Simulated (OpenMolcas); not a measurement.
# PF3 (phosphorus trifluoride) at 6 levels

Wanted: a comparison of 6 runs (M06-2X/STO-3G, PBE/STO-3G, SVWN5/STO-3G, UB3LYP/STO-3G, UPBE/STO-3G, MP2/STO-3G) of PF3 (phosphorus trifluoride). 

Program for the calculation: OpenMolcas 26.06.

3 further runs of the same task are left out: 1 that didn't finish, 2 set aside as unsound or not needed.

## Step 1: The structure to begin with

PF3 has 4 atoms, charge 0, and is taken as a singlet. SMILES: `FP(F)F`. One bond was lengthened or shortened from a relaxed shape.

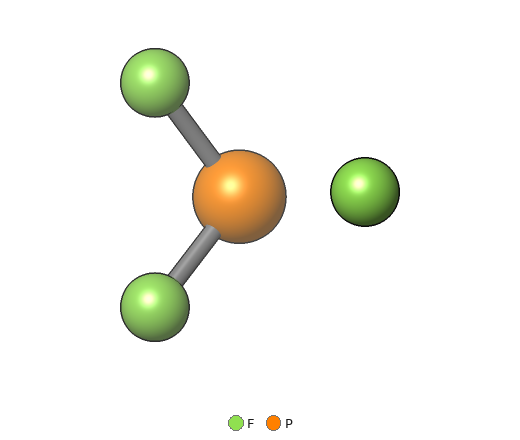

Viewed from a chosen angle; fluorine green, phosphorus orange.

## Step 2: A single-point energy at M06-2X/STO-3G (run 1)

mol.xyz reads:

```xyz
4

F      1.025477    -0.410455     1.106773
P     -0.106423     0.567345     0.624573
F     -1.061900    -0.696500    -0.536900
F      0.716077     1.297945    -0.497727
```

calc.inp reads:

```
>>> EXPORT MOLCAS_PRINT=2

&GATEWAY
 BasLib=$CurrDir
 Coord=mol.xyz
 Basis=STO-3G
 Group=NoSym

&SEWARD
 GridInput
 Grid=UltraFine
 End of Grid

&SCF
 KSDFT=M062X
 Thresholds=1e-10 1e-07 1e-07 1e-05
 PrOrbitals=1 1
```

The basis set STO-3G is read from a file made from the Basis Set Exchange's data (not shown).

Command:

```bash
export MOLCAS_MEM=1860
pymolcas calc.inp > calc.log
```

Standard output:

```text
--- Start Module: gateway ---
[...]
--- Stop Module: gateway /rc=_RC_ALL_IS_WELL_ ---
--- Start Module: seward ---
[...]
      Basis functions           24
--- Stop Module: seward /rc=_RC_ALL_IS_WELL_ ---
--- Start Module: scf ---
[...]
       Convergence after  14 Iterations
[...]
::    Total KS-DFT energy                            -632.6295852851
[...]
      Total spin, S                                     0.0000000000
[...]
      Total electronic charge=   42.000000
      Total            charge=   -0.000000
[...]
      Dipole Moment (debye):
      Origin of the operator (angstrom)=    0.1093    0.2410    0.2355
                   X=  2.6786E-01               Y=  9.2073E-01               Z=  9.2878E-01           Total=  1.3350E+00
      Quadrupole Moment (debye*angstrom):
[...]
--- Stop Module: scf /rc=_RC_ALL_IS_WELL_ ---
[...]
```

It took 4.8 s on 1 thread of Arm Neoverse V2, shared host; peak memory 0.37 GiB.

## Step 3: The energy at PBE/STO-3G (run 2)

mol.xyz is that of step 2.

calc.inp reads:

```
&gateway
  baslib = $CurrDir
  coord = mol.xyz
  basis = STO-3G
  group = NoSym

&seward
  gridinput
  Grid=UltraFine
  End of Grid

&scf
  ksdft = PBE
  thresholds = 1e-10 1e-07 1e-07 1e-05
  prorbitals = 1 1
```

The basis set STO-3G is read from a file made from the Basis Set Exchange's data (not shown).

Command:

```bash
export MOLCAS_MEM=1860
pymolcas calc.inp > calc.log
```

Standard output:

```text
--- Start Module: gateway ---
[...]
--- Stop Module: gateway /rc=_RC_ALL_IS_WELL_ ---
--- Start Module: seward ---
[...]
      Basis functions           24
--- Stop Module: seward /rc=_RC_ALL_IS_WELL_ ---
--- Start Module: scf ---
[...]
       Convergence after  18 Iterations
[...]
::    Total KS-DFT energy                            -632.1709457908
[...]
      Total spin, S                                     0.0000000000
[...]
      Total electronic charge=   42.000000
      Total            charge=   -0.000000
[...]
      Dipole Moment (debye):
      Origin of the operator (angstrom)=    0.1093    0.2410    0.2355
                   X=  5.6666E-01               Y=  8.2771E-01               Z=  7.7211E-01           Total=  1.2658E+00
      Quadrupole Moment (debye*angstrom):
[...]
--- Stop Module: scf /rc=_RC_ALL_IS_WELL_ ---
[...]
```

Run time: 4.5 s. Hardware: 1 thread of Arm Neoverse V2, shared host; peak memory 0.37 GiB.

Runs 3 to 5 aren't shown in full; the table further down has their settings and results.

## Step 4: A single-point energy at MP2/STO-3G (run 6)

mol.xyz is that of step 3.

calc.input reads:

```
* F3P MP2
>>> EXPORT MOLCAS_PRINT=2

&gateway
  baslib=$CurrDir
  coord=mol.xyz
  basis=STO-3G
  group=NoSym

&seward

&scf
  thresholds=1e-10 1e-07 1e-07 1e-05
  prorbitals=1 1

&mbpt2
  frozen=8
```

The basis set STO-3G is read from a file made from the Basis Set Exchange's data (not shown).

Command:

```bash
export MOLCAS_MEM=1860
pymolcas calc.input > calc.log
```

Standard output:

```text
--- Start Module: gateway ---
[...]
--- Stop Module: gateway /rc=_RC_ALL_IS_WELL_ ---
[...]
      Basis functions           24
[...]
--- Start Module: scf ---
[...]
       Convergence after  13 Iterations
[...]
::    Total SCF energy                               -630.9638175743
[...]
      Total spin, S                                     0.0000000000
[...]
      Total electronic charge=   42.000000
      Total            charge=   -0.000000
[...]
      Dipole Moment (debye):
      Origin of the operator (angstrom)=    0.1093    0.2410    0.2355
                   X= -4.6814E-02               Y=  1.0658E+00               Z=  1.1439E+00           Total=  1.5641E+00
      Quadrupole Moment (debye*angstrom):
[...]
--- Stop Module: scf /rc=_RC_ALL_IS_WELL_ ---
--- Start Module: mbpt2 ---
[...]
WARNING!
Default frozen orbitals as non valence orbitals is overwritten by user input.
Default values:   8
[...]
       Reference weight ( Cref**2 )         =        0.94586
::    Total MBPT2 energy                             -631.0594291551
[...]
      Total MBPT2 calculations                           0.03      0.03
--- Stop Module: mbpt2 /rc=_RC_ALL_IS_WELL_ ---
[...]
```

It took 1.4 s on 1 thread of Arm Neoverse V2, shared host; peak memory 0.37 GiB.

## Step 5: Overview of the runs

```csv
run,level,scramble,integration grid,energy (Eh),dipole moment (D) of the reference,HOMO energy (eV),LUMO energy (eV),wall time
1,M06-2X/STO-3G,–,UltraFine,-632.629585,1.33,-5.55,4.76,4.8 s
2,PBE/STO-3G,–,UltraFine,-632.170946,1.27,-1.13,2.97,4.5 s
3,SVWN5/STO-3G,–,UltraFine,-629.388005,1.25,-1.09,2.91,3.9 s
4,UB3LYP/STO-3G,0.25,UltraFine,-632.593882,1.32,-3.31,3.50,7.5 s
5,UPBE/STO-3G,0.25,UltraFine,-632.170946,1.27,-1.13,2.97,6 s
6,MP2/STO-3G,–,–,-631.059429,1.56,-8.08,7.58,1.4 s
```

## Step 6: Results

```
                                          quantity          value
                               run 6: total energy  -631.05943 Eh
         run 6: dipole moment (mean-field density)         1.56 D
        run 6: HOMO energy (Hartree–Fock orbitals)       -8.08 eV
        run 6: LUMO energy (Hartree–Fock orbitals)        7.58 eV
      run 6: HOMO–LUMO gap (Hartree–Fock orbitals)       15.65 eV
run 6: correlation energy (8 core orbitals frozen)      -95.6 mEh
```

**Reading.** Over runs 1, 2, 3, 4, 5 the dipole moment (its size) runs from 1.25 D (SVWN5/STO-3G) to 1.33 D (M06-2X/STO-3G). Over runs 1, 2, 3, 4, 5 the HOMO–LUMO gap runs from 4.00 eV (SVWN5/STO-3G) to 10.31 eV (M06-2X/STO-3G). Totals of different functionals can't be ranked against each other. In runs 1, 2, 3, 4, 5, 6 the basis is minimal, so the values are rough. All runs together took 28 s, the longest 7.5 s.
